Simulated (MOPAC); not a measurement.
**Si2H3ClF (SMILES F[Si]([SiH3])Cl): AM1**

Aim: a structure relaxation of Si2H3ClF. 

The results are computed with MOPAC 23.2.5.

18 further runs of the same task are left out: 18 set aside as unsound or not needed.

## (1) The system as given

The species is Si2H3ClF (7 atoms), meant as a doublet with charge 0. As SMILES, `F[Si]([SiH3])Cl`. All atoms were displaced at random from a relaxed shape. The run starts from this shape.

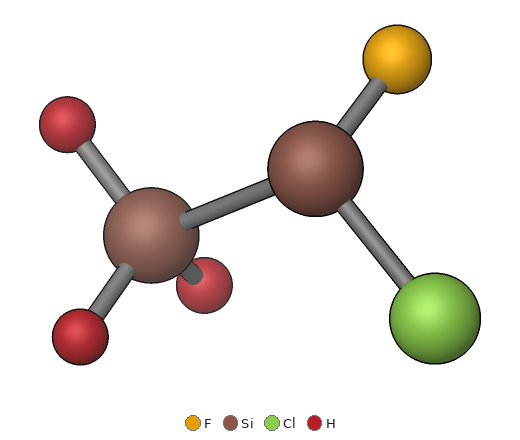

The structure, seen from a chosen angle (fluorine amber, silicon brown, chlorine green, hydrogen red).

## (2) A structure relaxation at AM1

mol.mop reads:

```
BONDS DISP GNORM=0.02 CYCLES=300 PRECISE AM1 AUX(PRECISION=6) T=10M THREADS=1

F[Si]([SiH3])Cl
F     -0.386752    -2.151963     0.999847
Si    -1.055286    -0.894908     0.239614
Si     0.533618     0.849053     0.106232
Cl    -1.532830    -1.507860    -1.653343
H     -0.132705     1.971017    -0.614032
H      0.883639     1.257855     1.490399
H      1.760163     0.404600    -0.632149
```

The run is started by

```bash
$ mopac mol.mop
```

mol.out:

```text
MOPAC v23.2.5
AM1 CALCULATION RESULTS
[...]
 *  GNORM      - EXIT WHEN GRADIENT NORM DROPS BELOW 0.020
[...]
           Empirical Formula: H3 F Si2 Cl  =     7 atoms
      MOLECULAR POINT GROUP   :   C1
[...]
 CYCLE:     1 TIME:   0.000 TIME LEFT: 10.00M  GRAD.:    43.293 HEAT: -100.1059
[...]
 CYCLE:    35 TIME:   0.000 TIME LEFT: 10.00M  GRAD.:     0.017 HEAT: -105.1237
[...]
     SCF FIELD WAS ACHIEVED
[...]
                              SUM =       -105.12371 KCAL/MOL = FINAL HEAT OF FORMATION
          TOTAL ENERGY            =      -1069.49519 EV
          ELECTRONIC ENERGY       =      -2265.18501 EV
          CORE-CORE REPULSION     =       1195.68982 EV
          COSMO AREA              =        139.16 SQUARE ANGSTROMS
          COSMO VOLUME            =        133.61 CUBIC ANGSTROMS
          GRADIENT NORM           =          0.01659          =       0.00627 PER ATOM
          IONIZATION POTENTIAL    =          8.933535 EV
          ALPHA SOMO LUMO (EV)    =         -8.934 -1.662
          BETA  SOMO LUMO (EV)    =        -10.595 -1.415
          NO. OF ALPHA ELECTRONS  =         13
          NO. OF BETA  ELECTRONS  =         12
          MOLECULAR WEIGHT        =        113.6461         POINT GROUP:  C1
[...]
                             CARTESIAN COORDINATES
   1    F       -0.543861923    -2.258762237     1.087416126
   2   Si       -0.898036821    -0.979032289     0.172462018
   3   Si        0.581868295     0.956938831     0.102652108
   4   Cl       -1.611302738    -1.522616814    -1.658134853
   5    H       -0.149523948     2.027018305    -0.585446418
   6    H        0.900475241     1.372674204     1.473656611
   7    H        1.822881549     0.659548054    -0.622385517
           Empirical Formula: H3 F Si2 Cl  =     7 atoms
      MOLECULAR POINT GROUP   :   C1
[...]
              NET ATOMIC CHARGES AND DIPOLE CONTRIBUTIONS
  ATOM NO.   TYPE          CHARGE      No. of ELECS.   s-Pop       p-Pop
    1          F          -0.384848        7.3848     1.87850     5.50635
    2         Si           0.794650        3.2053     0.96649     2.23886
    3         Si           0.170679        3.8293     0.92578     2.90354
    4         Cl          -0.293550        7.2935     1.97859     5.31496
    5          H          -0.093370        1.0934     1.09337
    6          H          -0.096123        1.0961     1.09612
    7          H          -0.097437        1.0974     1.09744
 DIPOLE           X         Y         Z       TOTAL
 POINT-CHG.    -0.875     1.518     0.944     1.990
 HYBRID         1.108    -0.749    -0.256     1.362
 SUM            0.233     0.770     0.688     1.059
[...]
                    (S**2)  =    0.762547
[...]
 * JOB ENDED NORMALLY *
[...]
```

Wall time 0.06 s (1 thread of Intel Xeon 6975P-C (Granite Rapids), shared host).

Steps, from the record of the run:

```csv
step,energy from the first frame kept (eV),largest force (eV/Å)
0,0.0000,1.3312
2,-0.1038,1.2146
4,-0.1464,1.0200
6,-0.1923,0.1780
8,-0.2028,0.1744
10,-0.2096,0.1406
12,-0.2123,0.0714
14,-0.2144,0.0916
16,-0.2157,0.0696
18,-0.2167,0.0524
20,-0.2172,0.0457
22,-0.2175,0.0121
24,-0.2176,0.0071
26,-0.2176,0.0034
28,-0.2176,0.0011
30,-0.2176,0.0015
32,-0.2176,0.0011
34,-0.2176,0.0004
```

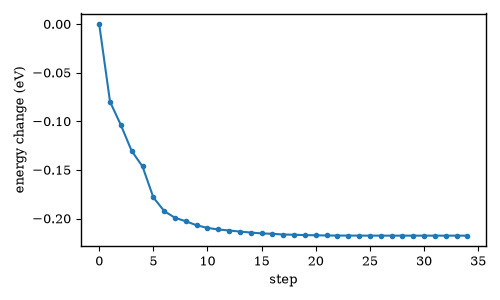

Energy along the run.

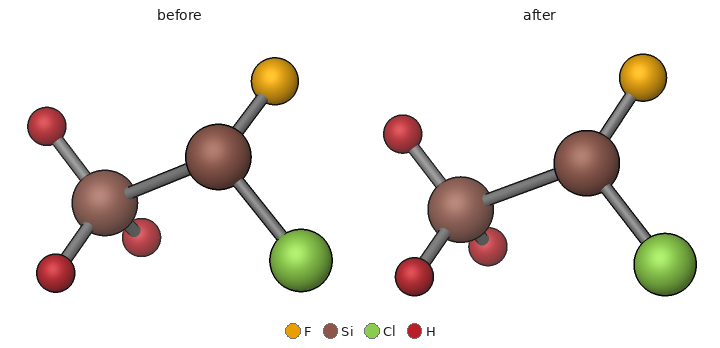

Before and after, at one scale.

After the run. Bond lengths: F1–Si2 1.613 Å, Si2–Si3 2.438 Å, Si2–Cl4 2.038 Å, Si3–H5 1.467 Å, Si3–H6 1.468 Å, Si3–H7 1.468 Å. Angles: F1–Si2–Si3 120.9°, F1–Si2–Cl4 112.0°, Si3–Si2–Cl4 113.5°, Si2–Si3–H5 106.9°, Si2–Si3–H6 109.3°, Si2–Si3–H7 111.5°, H5–Si3–H6 109.9°, H5–Si3–H7 109.7°, H6–Si3–H7 109.6°.

## (3) Results

Level: AM1.

```
                  quantity            value
   total energy at the end     -39.30322 Eh
             dipole moment           1.06 D
HOMO energy (over α and β)         -8.93 eV
LUMO energy (over α and β)         -1.66 eV
         heat of formation  -105.1 kcal/mol
                      ⟨S²⟩            0.763
```

What this shows: At the final geometry: Bond lengths: F1–Si2 1.613 Å, Si2–Si3 2.438 Å, Si2–Cl4 2.038 Å, Si3–H5 1.467 Å, Si3–H6 1.468 Å, Si3–H7 1.468 Å. Angles: F1–Si2–Si3 120.9°, F1–Si2–Cl4 112.0°, Si3–Si2–Cl4 113.5°, Si2–Si3–H5 106.9°, Si2–Si3–H6 109.3°, Si2–Si3–H7 111.5°, H5–Si3–H6 109.9°, H5–Si3–H7 109.7°, H6–Si3–H7 109.6°. The optimisation took 34 steps and changed the energy by -0.218 eV.
